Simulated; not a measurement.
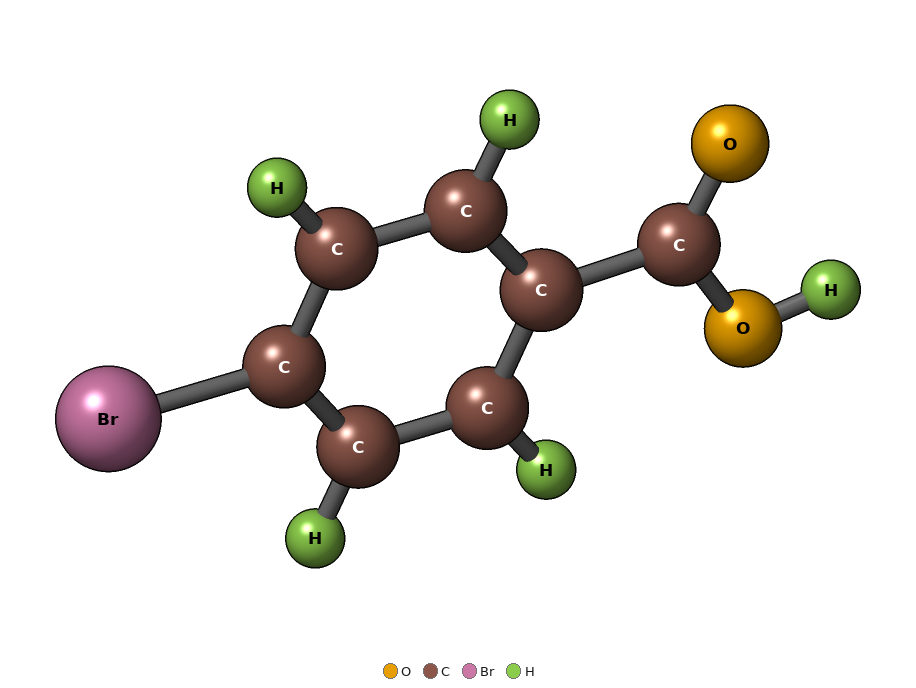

The structure as it stands in the input.

The calculation was set up as follows.

```yaml
crystal:
  periodic: [false, false, false]
  atoms:
    - {symbol: O, position_ang: [2.967432, -0.161043, -0.453643]}
    - {symbol: C, position_ang: [1.900223, -0.631141, -0.750905]}
    - {symbol: O, position_ang: [1.779992, -1.646698, -1.623561]}
    - {symbol: C, position_ang: [0.600343, -0.172881, -0.214248]}
    - {symbol: C, position_ang: [0.605023, 0.875689, 0.699819]}
    - {symbol: C, position_ang: [-0.580331, 1.344273, 1.233801]}
    - {symbol: C, position_ang: [-1.773149, 0.752964, 0.843841]}
    - {symbol: Br, position_ang: [-3.394178, 1.384732, 1.566216]}
    - {symbol: C, position_ang: [-1.798231, -0.292890, -0.065766]}
    - {symbol: C, position_ang: [-0.605371, -0.753867, -0.594118]}
    - {symbol: H, position_ang: [2.677684, -1.865067, -1.908544]}
    - {symbol: H, position_ang: [1.553578, 1.315310, 0.982970]}
    - {symbol: H, position_ang: [-0.583749, 2.159488, 1.945427]}
    - {symbol: H, position_ang: [-2.740275, -0.739622, -0.355640]}
    - {symbol: H, position_ang: [-0.608981, -1.569237, -1.305649]}
basis:
  gaussian: {orbitals: "6-31G*"}
hamiltonian: {xc: {name: r2SCAN}}
md: {timestep: 0.5 fs, n_steps: 50, ensemble: nvt_nose_hoover, temperature: 300, initial_velocities: maxwell_boltzmann, seed: 850}
```

Command:

```sh
dft run in.yaml --threads 4 --pin off --events-out ev --progress --plain --max-ram 41984MiB --backend cpu
```

What the program printed (its end):

```
mean field -81466.01260480 eV, -2993.8207435799 hartree, gradient 1.7e-5 eV, S^2 0.000000; 1 other end points of the search recorded, 0 dependent functions left out
the calculation of the forces begins
reference -81466.01261368 eV, -2993.8207439060 hartree; 49, 49 occupied and 131, 131 virtual orbitals, 1977 factors
md step    50: t =    25.00 fs  T =   206.9 K  F+E_penalty+E_count = -81466.01260480 eV  E_kin = 0.347665 eV  conserved = -81465.67251446 eV  (57 SCF iters)
Total energy: -81466.01261368 eV, -2993.8207439060 hartree
Atom 0 at     2.996888    -0.192432    -0.429199 Å, force    -0.233015    -0.011696     0.038900 eV/Å
Atom 1 at     1.910425    -0.640436    -0.749413 Å, force     0.328318    -0.272600    -0.537097 eV/Å
Atom 2 at     1.795250    -1.665783    -1.654790 Å, force    -0.218172     0.263469     0.249275 eV/Å
Atom 3 at     0.594538    -0.157263    -0.239634 Å, force     1.819017     0.174246     0.117622 eV/Å
Atom 4 at     0.647711     0.905447     0.671875 Å, force    -1.723674    -0.316739     0.096726 eV/Å
Atom 5 at    -0.576882     1.357268     1.230711 Å, force     2.728094     0.645748    -0.008913 eV/Å
Atom 6 at    -1.737998     0.743776     0.885374 Å, force    -1.816265    -0.529498    -0.377204 eV/Å
Atom 7 at    -3.419882     1.387212     1.571739 Å, force     0.248690     0.011144     0.061030 eV/Å
Atom 8 at    -1.802327    -0.309824    -0.021948 Å, force     1.558610    -0.008201    -0.988490 eV/Å
Atom 9 at    -0.588160    -0.736128    -0.627465 Å, force    -2.017684    -1.050398    -0.262468 eV/Å
Atom 10 at     2.699257    -1.895906    -1.945634 Å, force    -0.042354     0.170637     0.194962 eV/Å
Atom 11 at     1.602622     1.337027     0.919161 Å, force     0.223311     0.210444     0.142446 eV/Å
Atom 12 at    -0.519286     2.223566     1.871045 Å, force    -0.339382     0.130249     0.340596 eV/Å
Atom 13 at    -2.736069    -0.680955    -0.392767 Å, force    -0.515309    -0.321002     0.107731 eV/Å
Atom 14 at    -0.597688    -1.563172    -1.388528 Å, force    -0.000186     0.904198     0.824884 eV/Å
Dipole moment:    -0.017796    -0.197415    -0.231816 e Å
```

Self-consistency was reached.

A run of the calculation behind this (15 atoms in its input) took 3.3 min of wall time on 4 threads of AMD EPYC 7R13. The host was shared, and the program was a development build.
